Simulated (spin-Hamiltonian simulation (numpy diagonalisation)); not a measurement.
# EPR spectrum of a silicon-centred radical

A spin Hamiltonian for a silicon-centred radical, solved numerically at 9.5 GHz and averaged over a powder, gives this EPR spectrum. It is a simulation with set parameters, not a fit to a sample.

Parameters: spin S = 1/2; g = 2.0083, 2.0090 and 2.0012 along x, y and z; A⊥(²⁹Si) = −356 MHz and A∥(²⁹Si) = −550 MHz for the 4.7 % of Si atoms that are ²⁹Si; line width 0.2 mT from peak to peak.

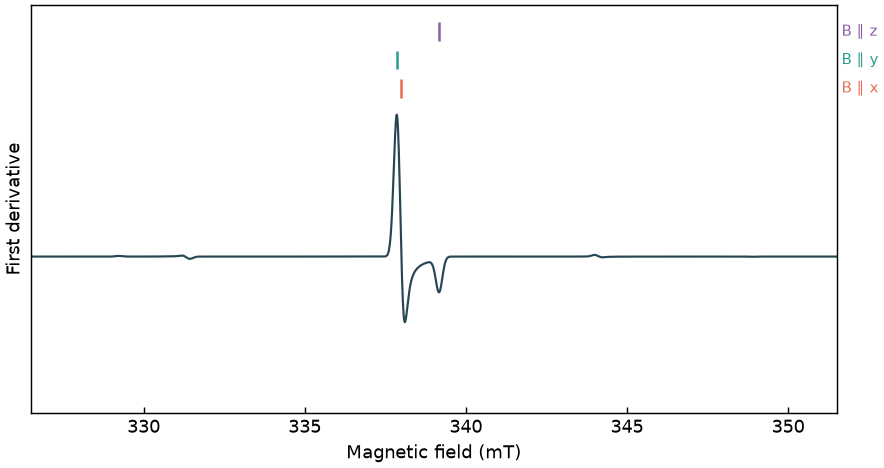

The marks above the curve show where single crystallites absorb with the field along the named axis, hyperfine splitting left out. The main signal is spread out because g depends on direction. It starts near 337.9 mT, where crystallites with the axis of largest g (2.0090) along the field absorb, and ends near 339.2 mT (g = 2.0012). Only 4.7 % of Si atoms are ²⁹Si, so its hyperfine splitting of 13 to 20 mT shows in weak satellites beside a strong signal from atoms without a nuclear spin.
